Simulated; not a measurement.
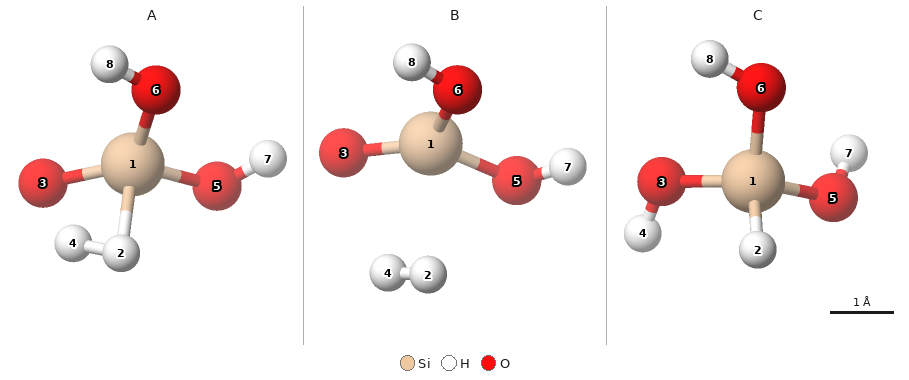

Three geometries of SiH$_{4}$O$_{3}$: a saddle point and the two minima that it joins, in shuffled order. Style: ball-and-stick. Shown at a tilt. Sticks join atoms that are closer than about 1.2 times the sum of their covalent radii (a little more with hydrogen).

Stationary points at PBE0-D4/def2-TZVP, single-point energies with CCSD(T)/CBS (def2-TZVPP where no basis is named). The energies are electronic, without zero-point or thermal terms, and both ends are the minima reached downhill from the saddle, with any fragments still in contact. CCSD(T)/CBS stands for a frozen-core estimate: MP2 correlation extrapolated from def2-TZVPP and def2-QZVPP, CCSD(T) minus MP2 from the smaller set.

Q: Which frame is the transition state, what reaction does it lead through, and what barrier is to be expected?

A: Frame A is the saddle point. Counted by bonded pieces, C holds SiH₄O₃ and B holds H₂ + SiH₂O₃. From C over the saddle to B, a bond forms: H2–H4 (2.82 → 0.94 → 0.75 Å). Bonds break: Si1–H2 (1.48 → 1.76 → 2.61 Å), O3–H4 (0.96 → 1.47 → 2.68 Å). The saddle has one imaginary mode, 1155i cm⁻¹. With CCSD(T)/CBS the barrier is 61.5 kcal/mol from C and 15.1 kcal/mol from B, and B lies 46.4 kcal/mol above C.

Run times: 3 of the runs behind this (PBE0-D4/def2-TZVP vibrational analysis; inputs of 8 atoms) needed 96 to 99 s of wall time each, on 2 threads of Intel Xeon Platinum 8259CL. Launch command: `dft run in.yaml --threads 2 --pin off --events-out ev --progress --plain --max-ram 4352MiB`. The hosts were shared, and the program was a development build.
